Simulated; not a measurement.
# O on Ag(111): the work function

The potential energy of an electron, averaged over planes parallel to the surface, for a clean slab of Ag(111) and one with O on its upper face (PBE). Zero is each slab's Fermi level.

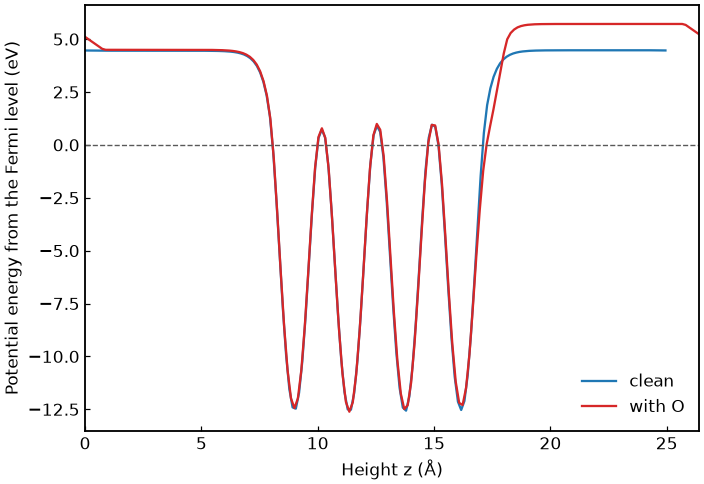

There is one O atom to 29.0 Å² of surface. O raises the work function of the covered face from 4.47 to 5.71 eV; the bare lower face of the same slab stays at 4.49 eV. A rise means that the layer carries a dipole with its negative end outwards, of 0.20 e Å for each adsorbate. The slopes at the cell's edges are the counter-step of the dipole correction.

Unless a measurement is named, the values are calculated.

Run times and hardware (PBE, cutoff 420 eV), all on 4 threads of Arm Neoverse V1, shared host:

| run | formula | atoms | k-mesh | wall time |
| --- | --- | --- | --- | --- |
| relaxation of atoms | Ag | 4 | 12×12×1 | 13 s |
| relaxation of atoms and DOS | Ag16O | 17 | 6×6×1 | 2 min |
